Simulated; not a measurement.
# C₃H₃F₅ (SMILES FCC(F)(F)C(F)F): what the fields show

```yaml
atoms:
  - { symbol: F, position_ang: [0.5603, -1.6912, 0.9186] }
  - { symbol: C, position_ang: [1.0798, -0.7684, 0.0456] }
  - { symbol: C, position_ang: [0.2664, 0.5061, 0.1191] }
  - { symbol: F, position_ang: [0.3962, 1.0704, 1.3407] }
  - { symbol: F, position_ang: [0.7630, 1.3662, -0.7946] }
  - { symbol: C, position_ang: [-1.2308, 0.2995, -0.1291] }
  - { symbol: F, position_ang: [-1.8482, 1.4915, -0.1601] }
  - { symbol: F, position_ang: [-1.3952, -0.2997, -1.3286] }
  - { symbol: H, position_ang: [2.1101, -0.5392, 0.3281] }
  - { symbol: H, position_ang: [1.0422, -1.1691, -0.9690] }
  - { symbol: H, position_ang: [-1.6783, -0.3233, 0.6499] }
```

Geometry: PBE0-D4/def2-TZVP.

Theory: RKS PBE0-D4/def2-TZVPP.

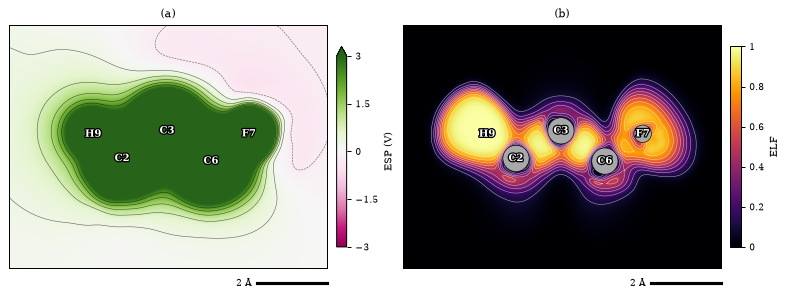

Figure 1. (a) molecular electrostatic potential; (b) electron localisation function on the plane of atoms C2, C3 and C6. Grey discs cover the atomic cores in the ELF map.

Read the bonding off the picture.

Answer. Atoms in the plane: C, F and H. C–F (1.34 Å): the ELF peaks at about 0.85 between the atoms; a shared but strongly polarised pair. C–C (1.51 Å): the ELF peaks at about 1 between the atoms: a covalent bond. C–H (1.09 Å): the ELF climbs to about 1 towards the hydrogen, as it does in any bond to H: an ordinary covalent bond to hydrogen. The ELF also peaks beside F7, away from the bonds: lone-pair regions. In this plane, outside the dense part of the molecule, the potential is most negative (−0.6 V) near F7.

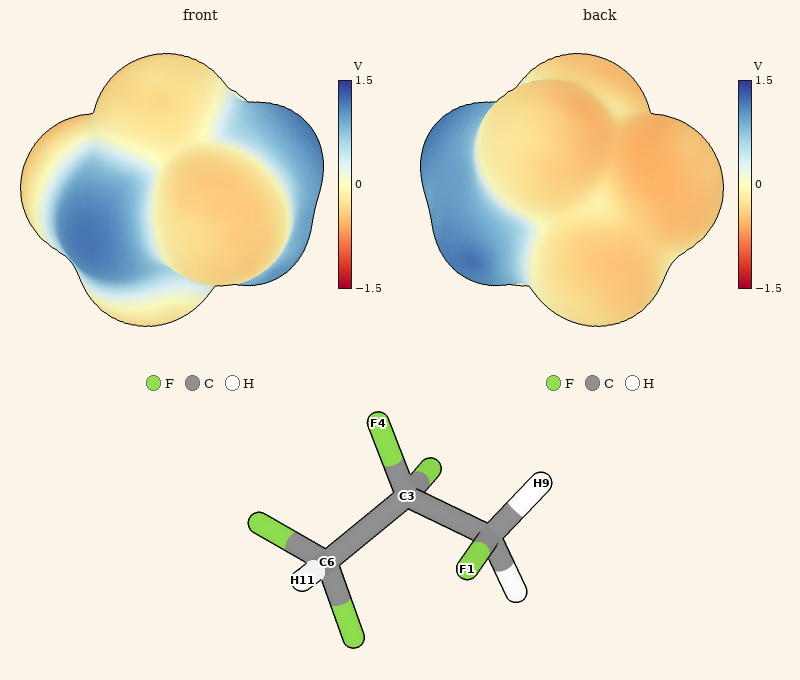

Figure 2. The electrostatic potential painted on the density surface at 0.001 e/bohr³, seen from the front and from behind; the colour scale runs from red (negative) to blue (positive). The bare structure is drawn below in the same view.

Describe the electrostatic potential map.

Answer. The most negative region (about −0.6 V, or −14 kcal/mol for a unit charge) lies over F5 and F7, the most positive (about +1.2 V, or +28 kcal/mol for a unit charge) over H9, H10 and H11.

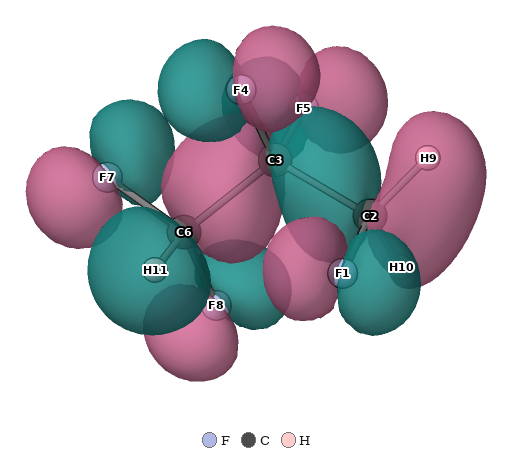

Figure 3. The HOMO at ±0.08 Å⁻³ᐟ² (teal and pink are the two phases), seen at a tilt.

Where does this orbital lie, and at what energy?

Answer. By Hirshfeld shares it lies mainly on C3 (about 15 %), C6 (about 15 %), F7 (about 10 %), C2 (about 10 %), F4 (about 10 %) and F5 (about 10 %). Its energy is −9.72 eV.

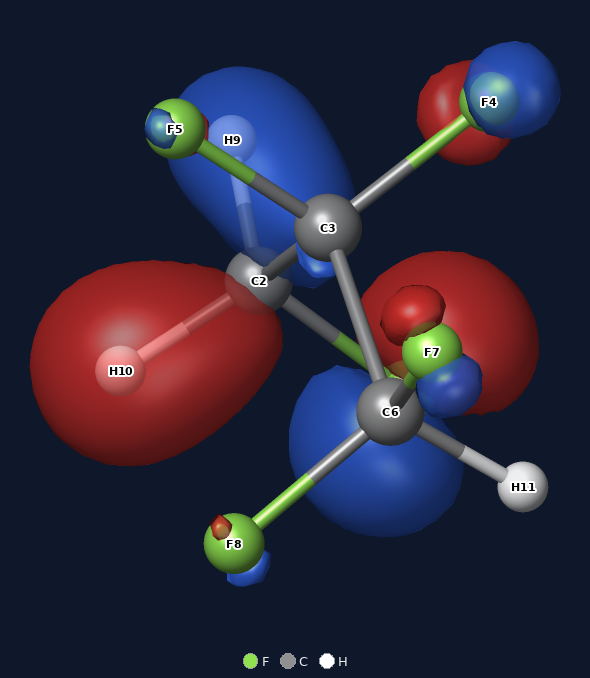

Figure 4. The HOMO−1 at ±0.2 Å⁻³ᐟ² (red and blue are the two phases), seen at an oblique angle.

Describe this orbital and give its energy.

Answer. It lies mainly on F1 (about 45 %), C2 (about 20 %), H10 (about 15 %) and H9 (about 5 %). Its energy is −10.72 eV.

Time and hardware: the PBE0-D4/def2-TZVPP single point behind this (11 atoms in its input) took 4.5 s of wall time on 4 threads of Arm Neoverse V1. Command: `dft run in.yaml --threads 4 --pin off --events-out ev --progress --plain --max-ram 11315MiB`. The host was shared with other jobs. The program was a development build.
